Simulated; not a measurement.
# Hybrid functionals on random alloy of the zinc-blende GaP-InP line, x = 0.75 (64 atoms), part 3 of 4

Aim: see how levels and forces of random alloy of the zinc-blende GaP-InP line, x = 0.75 (64 atoms) change from semilocal to hybrid functionals, and at what cost.

Kohn-Sham DFT, PBE, PAW (set soft_2), plane waves.

The cell: 8 Ga, 32 P and 24 In. The host structure and its lattice constant were typed by rule, without a check against the phase diagram. The Brillouin zone is sampled at Γ only, in a cell whose shortest periodic width is 12 Å.

So far. Step 5 (Functional LDA): Forces differ from the reference by 36 meV/Å r.m.s., 7.7 % of their size; the pressure by -4.4 GPa and the gap by -0.23 eV. Step 6 (Functional PBE0): Forces differ from the reference by 20 meV/Å r.m.s., 4.4 % of their size; the pressure by -2.1 GPa and the gap by +1.5 eV. It took 3.7 min and 23 cycles; the reference's time can't be set against it, since the two runs asked for unlike analyses.

## 7. Functional PBEsol

PBEsol restores the gradient expansion of exchange for slowly varying densities and usually gives shorter bonds in solids than PBE.

This step: Kohn-Sham DFT, PBEsol, PAW (set soft_2), plane waves.

input.yaml

```yaml
crystal:
  lattice:
    - [11.695, 0.0, 0.0]
    - [0.0, 11.695, 0.0]
    - [0.0, 0.0, 11.695]
  atoms:
    [... the 64 atom lines of step 2 ...]
kpoints:
  mp_grid: { grid: [1, 1, 1] }
hamiltonian:
  xc: pbesol
scf:
  occupations: { method: fixed }
output:
  forces: true
  stress: true
  populations: true
  dos:
    method: { smearing: { sigma: 0.08 } }
    de: 0.1
    projected: { site_lists: { Ga: [Ga], In: [In], P: [P] } }
  eigenvalues: true
```

The run is started by

```console
$ dft run input.yaml --threads 4 --pin off --max-ram 8192MiB --backend cpu --events-out ev --progress --plain --runs-dir out
```

Numbers of over 12 decimals in the logs are rounded to 6 here.

Log:

```text
[...]
Crystal: 64 atoms, lattice volume = 1599.561 Å³
Basis set: ecut = 420 eV, 31343 PW (Γ), exchange–correlation on 160×160×160 points (8 copies of the dense FFT grid, shifted against one another)
Bands: 352, of which v1, the nominal top of the filled ones, is band 288 counted from 1 (287 counted from 0)
Symmetry: 1 space group operations
[...]
k-points: 1
[...]
SCF iter   1: F=—  HF=-186245.216406 eV  |F-HF|=—  |Δ(HF+E_count)|=         —  Δρ=3.53e-3  dr2=2.77e-1  ethr=1.77e-3  ⟨swp⟩=6.0  Hψ=1318  notcnv=0  defer=60
[...]
SCF iter   7: F=—  HF=-186245.110735 eV  |F-HF|=—  |Δ(HF+E_count)|=   2.59e-6  Δρ=5.17e-6  dr2=5.60e-7  ethr=9.69e-10  ⟨swp⟩=2.0  Hψ=581  notcnv=0  defer=62
SCF iter   8: F=-186245.110736 eV  HF=-186245.110736 eV  |F-HF|=1.50e-8  |Δ(HF+E_count)|=   8.96e-7  Δρ=1.55e-6  dr2=8.61e-8  ethr=1.74e-11  ⟨swp⟩=20.0  Hψ=2465  notcnv=0
SCF 1 converged in 8 iterations: F = -186245.110736 eV  dr2 = 8.61e-8
[...]
SCF converged after 8 iterations
Free energy (F): -186245.110736 eV
[...]
Internal energy: -186245.110736 eV  (E = F + TS)
E sigma→0 (E₀):  -186245.110736 eV
Fermi energy:    6.465133 eV
[...]
Σ components = -186245.110736   (vs F -186245.110736, Δ=0.00e0)
--- Forces (eV/Å), atoms counted from 1 ---
  atom   1  Ga    -0.24000389     0.15458889    -0.05267680
  atom   2  P      0.38446436    -0.26213893    -0.92630387
  atom   3  In    -0.36870333     0.23390002    -0.29724211
  atom   4  P      0.02226123    -0.11520510     0.45381887
[...]
atom  64  P      0.60986399     0.52192118    -0.62981567
  max |Σ_I F_I| component: 2.19e-5 eV/Å
--- Stress (GPa, compression-positive) ---
       -1.849754       0.079286      -0.016083
        0.079286      -1.793698       0.111724
       -0.016083       0.111724      -1.788446
  P = ⅓ Tr σ = -1.8106 GPa (-18.106 kbar)
--- Band table (eV) ---
[...]
--- Löwdin populations: 64 sites ---
  site symbol       q [e]
     0     Ga     12.9117
     1      P      5.1431
     2     In     12.7112
[...]
63      P      5.1986
  spilling = 0.002326 (of n_electrons = 576.000000)
```

It took 9.6 s on 4 threads of INTEL XEON PLATINUM 8581C at 2.30GHz (Emerald Rapids), shared host; peak memory 2 GiB; 36 s of CPU time.

Forces differ from the reference by 19 meV/Å r.m.s., 4.1 % of their size; the pressure by -2.6 GPa and the gap by -0.091 eV.

## 8. Functional B3LYP

B3LYP mixes in a fifth of exact exchange at all ranges, with LYP correlation.

This step: Kohn-Sham DFT, B3LYP, PAW (set soft_2), plane waves.

Edit input.yaml of step 7 so:

```diff
@@ -10,3 +10,3 @@
 hamiltonian:
-  xc: pbesol
+  xc: b3lyp
 scf:
```

Log:

```text
[...]
Crystal: 64 atoms, lattice volume = 1599.561 Å³
Basis set: ecut = 420 eV, 31343 PW (Γ), exchange–correlation on 160×160×160 points (8 copies of the dense FFT grid, shifted against one another)
Bands: 352, of which v1, the nominal top of the filled ones, is band 288 counted from 1 (287 counted from 0)
Symmetry: 1 space group operations
[...]
k-points: 1
[...]
SCF iter   1: F=—  HF=-189250.340393 eV  |F-HF|=—  |Δ(HF+E_count)|=         —  Δρ=4.82e-3  dr2=5.05e-1  ethr=1.77e-3  ⟨swp⟩=14.0  Hψ=1824  notcnv=0
[...]
SCF iter   6: F=—  HF=-189250.180381 eV  |F-HF|=—  |Δ(HF+E_count)|=   1.10e-4  Δρ=6.97e-5  dr2=1.44e-4  ethr=1.79e-7  ⟨swp⟩=4.0  Hψ=836  notcnv=0
SCF iter   7: F=-189250.180385 eV  HF=-189250.180378 eV  |F-HF|=6.68e-6  |Δ(HF+E_count)|=   2.95e-6  Δρ=3.67e-5  dr2=1.23e-5  ethr=2.50e-8  ⟨swp⟩=4.0  Hψ=854  notcnv=0
SCF 1 stopped early in 7 iterations: F = -189250.180385 eV  dr2 = 1.23e-5
[...]
Frozen-core exchange: fock
SCF iter   1: F=—  HF=-189359.131953 eV  |F-HF|=—  |Δ(HF+E_count)|=         —  Δρ=5.87e-3  dr2=2.56e-1  ethr=2.14e-8  ⟨swp⟩=11.0  Hψ=2934  notcnv=0
[...]
SCF iter   7: F=—  HF=-189359.213978 eV  |F-HF|=—  |Δ(HF+E_count)|=   3.66e-3  Δρ=1.14e-4  dr2=1.52e-4  ethr=5.83e-9  ⟨swp⟩=6.0  Hψ=1619  notcnv=0
SCF iter   8: F=-189359.213925 eV  HF=-189359.213928 eV  |F-HF|=2.73e-6  |Δ(HF+E_count)|=   4.99e-5  Δρ=1.24e-5  dr2=1.15e-5  ethr=5.83e-9  ⟨swp⟩=4.0  Hψ=1083  notcnv=0
SCF 2 stopped early in 8 iterations: F = -189359.213925 eV  dr2 = 1.15e-5
[...]
hybrid outer 1: dexx = +1.842e-1 eV, tail = 1.82e-4 eV
Frozen-core exchange: fock
SCF iter   1: F=—  HF=-189359.211041 eV  |F-HF|=—  |Δ(HF+E_count)|=         —  Δρ=2.89e-5  dr2=1.58e-5  ethr=1.58e-7  ⟨swp⟩=4.0  Hψ=863  notcnv=0
[...]
SCF iter   6: F=—  HF=-189359.211047 eV  |F-HF|=—  |Δ(HF+E_count)|=   3.72e-8  Δρ=9.72e-7  dr2=1.49e-7  ethr=1.76e-11  ⟨swp⟩=5.0  Hψ=1112  notcnv=0
SCF iter   7: F=-189359.211047 eV  HF=-189359.211047 eV  |F-HF|=6.37e-9  |Δ(HF+E_count)|=   2.87e-8  Δρ=3.04e-7  dr2=8.38e-9  ethr=1.76e-11  ⟨swp⟩=4.0  Hψ=823  notcnv=0
SCF 3 converged in 7 iterations: F = -189359.211047 eV  dr2 = 8.38e-9
[...]
Free energy (F): -189359.211046 eV
Frozen-core exchange: fock
[...]
Internal energy: -189359.211046 eV  (E = F + TS)
E sigma→0 (E₀):  -189359.211046 eV
Fermi energy:    6.139170 eV
[...]
Σ components = -189359.211046   (vs F -189359.211046, Δ=2.91e-11)
--- Forces (eV/Å), atoms counted from 1 ---
  atom   1  Ga    -0.25821199     0.16977918    -0.05846314
  atom   2  P      0.42201200    -0.28796962    -1.00978995
  atom   3  In    -0.39928532     0.25001841    -0.32463817
  atom   4  P      0.02497757    -0.12952025     0.50078933
[...]
atom  64  P      0.67843947     0.56748020    -0.69239110
  max |Σ_I F_I| component: 2.95e-4 eV/Å
--- Stress (GPa, compression-positive) ---
        1.638529       0.086497      -0.019429
        0.086497       1.701158       0.119957
       -0.019429       0.119957       1.707372
  P = ⅓ Tr σ = 1.6824 GPa (16.824 kbar)
--- Band table (eV) ---
[...]
--- Löwdin populations: 64 sites ---
  site symbol       q [e]
     0     Ga     12.8472
     1      P      5.2069
     2     In     12.6391
[...]
63      P      5.2653
  spilling = 0.002506 (of n_electrons = 576.000000)
```

Wall time 3 min (4 threads); peak memory 4.7 GiB; 12 min of CPU time.

Forces differ from the reference by 25 meV/Å r.m.s., 5.4 % of their size; the pressure by +0.89 GPa and the gap by +1.1 eV. It took 3 min and 22 cycles; the reference's time can't be set against it, since the two runs asked for unlike analyses.

## 9. Another try, on a changed input

The input is spoilt on purpose; the run shows how that looks.

This step: Kohn-Sham DFT, PBE, PAW (set soft_2), localised support functions (low).

input.yaml, the sections that differ from step 8:

```yaml
hamiltonian:
  xc: pbe
scf:
  occupations: { method: fixed }
  eigensolver: { kind: { support_functions: { accuracy: low } } }
  max_iter: 100
  mixing: { beta: 1.0, preconditioner: none, ndim: 1 }
output:
  forces: true
# crystal, kpoints: as in step 8
```

Log:

```text
Warning: scf.eigensolver.kind.support_functions: disabling space-group detection — the functions' gradient is summed over unrotated k-points, so no spatial operation reduces the k-mesh or symmetrises the density; time reversal is kept, so that k and −k are solved as one point where they differ and the mesh holds both, and exact exchange and, on two spinor components, a DFT+U term hold to it where the run has them: [...]
settings of this run that can trade accuracy for cost: scf.eigensolver.kind.support_functions; scf.eigensolver.kind.support_functions.accuracy: low [...]
Engine: dft, x86_64-unknown-linux-gnu
Pseudopotentials: kind: paw
Pseudopotential: Ga, paw, valence charge 13, recommended cutoff 420 eV (normal), Ga.paw
Pseudopotential: P, paw, valence charge 5, recommended cutoff 420 eV (normal), P.paw
Pseudopotential: In, paw, valence charge 13, recommended cutoff 420 eV (normal), In.paw
Functional definition: PBE
  parameter kappa = 0.804
  parameter beta = 0.066725
  exchange = pbe_x(kappa = kappa, mu = beta*pi^2/3)
  correlation = pbe_c(beta = beta)
Crystal: 64 atoms, lattice volume = 1599.561 Å³
Basis set: ecut = 420 eV, 31343 PW (Γ), exchange–correlation on 160×160×160 points (8 copies of the dense FFT grid, shifted against one another)
Bands: 346, of which v1, the nominal top of the filled ones, is band 288 counted from 1 (287 counted from 0)
Symmetry: 1 space group operations
k-points: 1
Non-local potential: Ga, projectors of the file, l = 0: 2, l = 1: 2, l = 2: 3, l = 3: 1
Non-local potential: P, projectors of the file, l = 0: 2, l = 1: 2, l = 2: 2
Non-local potential: In, projectors of the file, l = 0: 2, l = 1: 2, l = 2: 2, l = 3: 2
PAW form: soft (Blöchl's): semilocal exchange-correlation on the pseudo side does not see the compensation charge
PAW one-centre angular grid: Ga, 590 points (default); XC on 64 Gauss nodes
PAW one-centre angular grid: P, 110 points (default); XC on 64 Gauss nodes
PAW one-centre angular grid: In, 590 points (default); XC on 64 Gauss nodes
Initial density: superposition of atomic densities (chi_scale 0.1, normalization cell, long waves kept (reshape's long-wave potential 0.05 eV rms))
Initial wavefunctions: pseudopotential atomic-orbital guess
Functional: x = pbe(κ = 0.804, μ = 0.219515), c = pbe(β = 0.066725)
SCF iter   1: F=—  HF=-188765.449047 eV  |F-HF|=—  |Δ(HF+E_count)|=         —  Δρ=3.45e-2  dr2=1.63e1  ethr=1.00e-1
SCF iter   2: F=—  HF=-188809.141618 eV  |F-HF|=—  |Δ(HF+E_count)|=    4.37e1  Δρ=2.40e-2  dr2=1.68e1  ethr=2.83e-3
SCF iter   3: F=—  HF=-188834.547418 eV  |F-HF|=—  |Δ(HF+E_count)|=    2.54e1  Δρ=3.75e-2  dr2=2.41e2  ethr=2.83e-3
SCF iter   4: F=—  HF=-190182.271022 eV  |F-HF|=—  |Δ(HF+E_count)|=    1.35e3  Δρ=2.59e-1  dr2=1.22e4  ethr=2.83e-3
SCF iter   5: F=—  HF=-217886.559475 eV  |F-HF|=—  |Δ(HF+E_count)|=    2.77e4  Δρ=9.03e-1  dr2=7.32e4  ethr=2.83e-3
SCF iter   6: F=—  HF=-289370.567803 eV  |F-HF|=—  |Δ(HF+E_count)|=    7.15e4  Δρ=1.44e0  dr2=1.99e5  ethr=2.83e-3
SCF iter   7: F=—  HF=-346650.341024 eV  |F-HF|=—  |Δ(HF+E_count)|=    5.73e4  Δρ=1.51e0  dr2=2.18e5  ethr=2.83e-3
SCF iter   8: F=—  HF=-313781.428021 eV  |F-HF|=—  |Δ(HF+E_count)|=    3.29e4  Δρ=1.72e0  dr2=2.30e5  ethr=2.83e-3
SCF iter   9: F=—  HF=-356773.006516 eV  |F-HF|=—  |Δ(HF+E_count)|=    4.30e4  Δρ=1.77e0  dr2=2.33e5  ethr=2.83e-3
[...]
SCF iter  71: F=—  HF=-374739.342935 eV  |F-HF|=—  |Δ(HF+E_count)|=    5.05e4  Δρ=1.91e0  dr2=2.89e5  ethr=2.67e-5
Mixer restart at iter 71: flushing history
iteration 71: the SCF's residuals had fallen too slowly under its mixing. It goes on by minimising its free energy, and can end on another state than longer mixing would; under `scf.algorithm: density_mixing` no SCF does so, but by `scf.convergence.dm_fallback`
SCF iter  72: F=—  HF=-382822.703155 eV  |F-HF|=—  |Δ(HF+E_count)|=    8.08e3  Δρ=1.52e0  dr2=2.92e5  ethr=2.67e-5
SCF iter  73: F=—  HF=-191015.490334 eV  |F-HF|=—  |Δ(HF+E_count)|=    1.92e5  Δρ=3.22e-1  dr2=1.51e4  ethr=2.67e-5
SCF iter  74: F=—  HF=-188767.846744 eV  |F-HF|=—  |Δ(HF+E_count)|=    2.25e3  Δρ=2.57e-2  dr2=1.61e1  ethr=2.67e-5
```

Elapsed: 3.4 min, on 4 threads; peak memory 3.1 GiB.

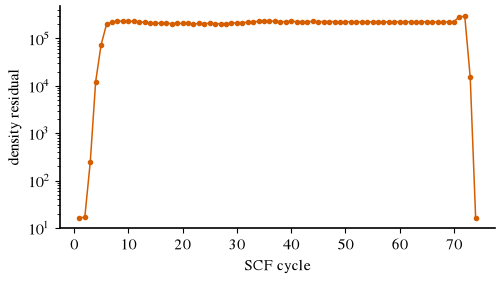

Residual by cycle in this run.

The run was cut off at its time limit.

After 74 cycles the residual stands at 16.

The change made on purpose: support_functions.accuracy = "low", scf.mixing.beta = 1.0, scf.mixing.ndim = 1 and scf.mixing.preconditioner = "none".

## 10. Cost against change

Each row is set against the plane-wave reference (Kohn-Sham DFT, PBE, PAW (set soft_2), plane waves; r.m.s. force component 0.470 eV/Å). Times are for 4 threads of INTEL XEON PLATINUM 8581C at 2.30GHz (Emerald Rapids), shared host. The reference's time includes grids, which some other runs skip.

```csv
run,"Δ force, r.m.s. (meV/Å)",share of r.m.s. force (%),Δ pressure (GPa),Δ gap (eV),cycles,time,host memory (GiB)
reference,-,-,-,-,8,11 s,2.0
functional HSE06,17.9,3.80,-1.87,0.834,23,3.7 min,4.7
functional r2SCAN (500 eV),23.1,4.91,-1.79,0.436,9,30 s,4.4
functional LDA,36.3,7.72,-4.35,-0.230,9,11 s,1.8
functional PBE0,20.5,4.35,-2.10,1.50,23,3.7 min,4.7
functional PBEsol,19.2,4.08,-2.60,-0.091,8,9.6 s,2.0
functional B3LYP,25.3,5.38,0.890,1.07,22,3 min,4.7
```

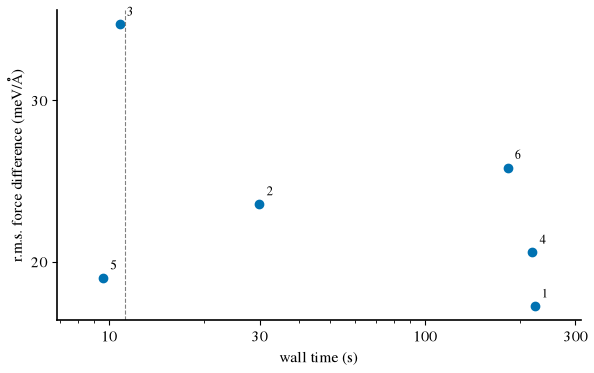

Force difference from the reference against wall time; the dashed line marks the reference's time. Points: 1 functional HSE06; 2 functional r2SCAN (500 eV); 3 functional LDA; 4 functional PBE0; 5 functional PBEsol; 6 functional B3LYP.

## 11. The reference in detail

The comparisons rest on this run, so its electronic structure is set out here.

Length of the force by element:

```csv
element,coordination,atoms,mean length of the force (eV/Å),spread,least,most
Ga,all,8,0.194,0.105,0.0452,0.342
In,all,24,0.334,0.170,0.0924,0.789
P,all,32,1.02,0.417,0.185,1.62
```

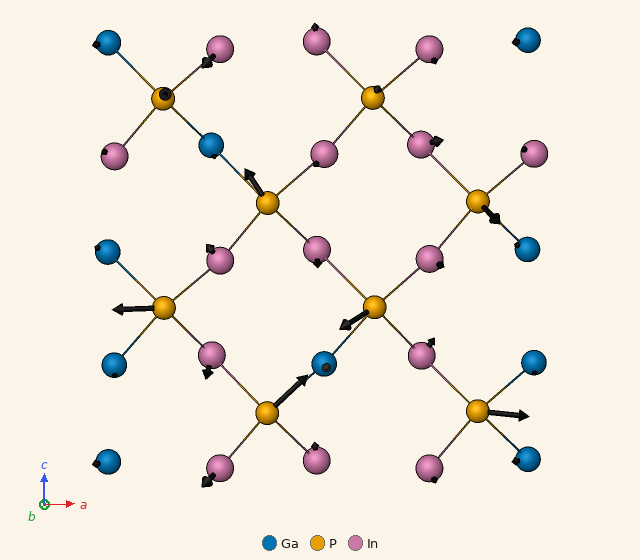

Forces as arrows; the longest in the cell is 1.62 eV/Å. Drawn is a slice 5 Å thick, seen along the normal of the ac plane. Bonds to atoms that aren't drawn are left out.

Löwdin charges by element (they lack the spilled electrons, 0.021 e an atom on average):

```csv
element,coordination,atoms,mean charge (e),spread,least,most
Ga,all,8,0.114,0.0016,0.112,0.117
In,all,24,0.323,0.0016,0.318,0.326
P,all,32,-0.228,0.043,-0.286,-0.165
```

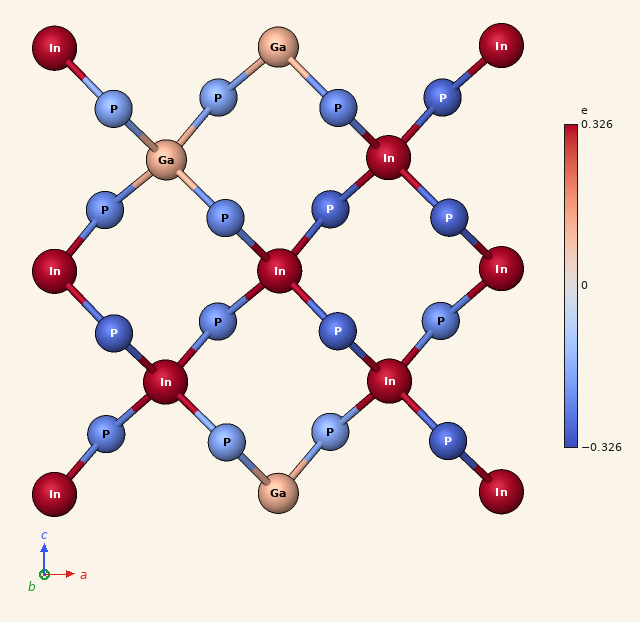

Atoms coloured by Löwdin charge. Drawn is a slice 5 Å thick, seen along the normal of the ac plane.

Charge against the make-up of the first shell:

```csv
In neighbours of P,atoms,mean charge (e)
2,10,-0.173
3,12,-0.229
4,10,-0.281
```

States in the cell by windows of 1 eV, zero at the Fermi level; the larger projections on atomic orbitals stand beside the total:

```csv
from (eV),to (eV),total,P p,In p,P s,In s,In d,Ga d
-15,-14,295.9,1.6,0.4,2.3,0.1,211.8,79.6
-14,-13,24.1,0.0,0.0,0.0,0.0,24.0,0.0
-13,-12,0.0,0.0,0.0,0.0,0.0,0.0,0.0
-12,-11,2.0,0.0,0.0,1.1,0.7,0.0,0.0
-11,-10,13.4,0.5,2.3,6.8,2.2,0.3,0.0
-10,-9,44.1,0.8,8.2,26.0,3.3,1.8,0.2
-9,-8,4.5,0.0,1.0,3.0,0.0,0.2,0.0
-8,-7,0.0,0.0,0.0,0.0,0.0,0.0,0.0
-7,-6,0.2,0.1,0.0,0.0,0.0,0.0,0.0
-6,-5,26.9,12.2,1.3,0.3,8.0,0.1,0.0
-5,-4,22.9,10.2,1.6,2.5,6.1,0.2,0.0
-4,-3,13.0,6.3,0.4,2.3,2.8,0.2,0.0
-3,-2,59.0,36.8,14.8,0.3,0.9,0.3,0.0
-2,-1,37.3,28.0,6.1,0.0,0.0,0.3,0.0
-1,0,28.8,22.8,4.2,0.0,0.0,0.3,0.0
0,1,5.9,3.6,0.2,0.8,0.7,0.1,0.0
1,2,16.6,2.2,4.3,3.5,1.9,0.0,0.0
2,3,30.9,7.3,7.3,2.6,5.8,0.1,0.0
3,4,24.4,5.6,5.9,3.2,4.3,0.0,0.0
```

The curve was stored every 0.100 eV, coarse against its broadening of 0.08 eV, so these counts are rough.

With fixed occupations the program's Fermi level is the highest filled level.

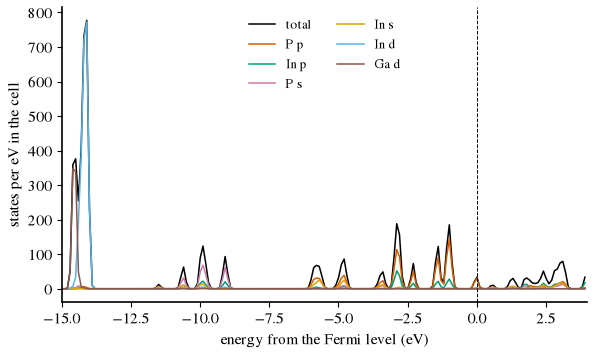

Total and projected density of states, with the broadening of the input.

The levels nearest the highest filled one (over half full), pooled over k-points and spins:

```csv
level less the highest filled one (eV),occupation
-0.937,2
-0.924,2
-0.922,2
-0.0297,2
-0.0261,2
0,2
0.564,0
1.19,0
1.28,0
1.30,0
1.40,0
1.73,0
```

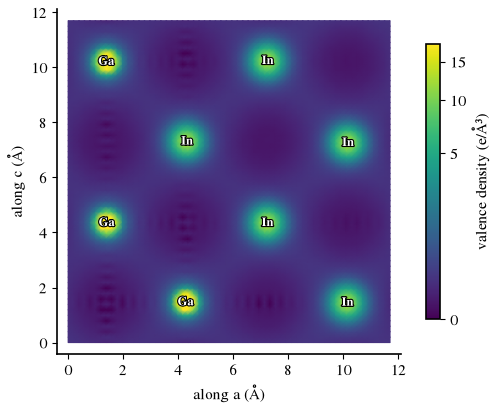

Valence density in the ac plane at fractional y = 0.000, with atoms of Ga and In within 0.2 Å of it. It is the smooth field of the valence electrons, not physical close to the nuclei. The map starts off the cell's origin, so that atoms lie inside it. The colour scale is stretched toward low values.

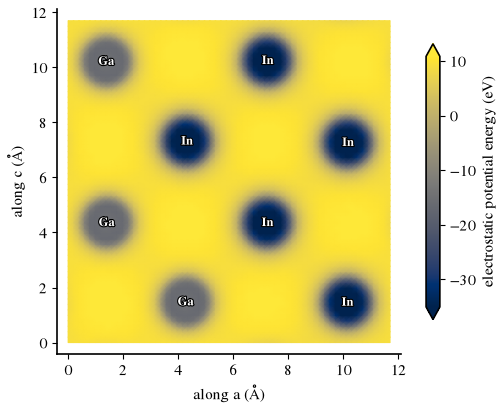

Electrostatic potential energy in the ac plane at fractional y = 0.000, with atoms of Ga and In within 0.2 Å of it. With pseudopotentials it is smooth inside the atoms' cores, unlike the true potential. The map starts off the cell's origin, so that atoms lie inside it.

Mean Löwdin charges: Ga +0.11, In +0.32, P -0.23 e. Charges this small depend on the projection, at times even in sign. The charge on P changes by -0.054 e for each In neighbour that takes the place of another kind, on average.

(Continued in part 4 of 4.)

[Logs are printed without paths, hosts, clocks, repeated set-up lines and the standing remarks that a program may print on its own settings, such as how far it seeks lower states.]

[Hosts, paths, dates, database ids (printed as entryN), source tags and the programs' standing remarks are cut or masked in the printed files.]
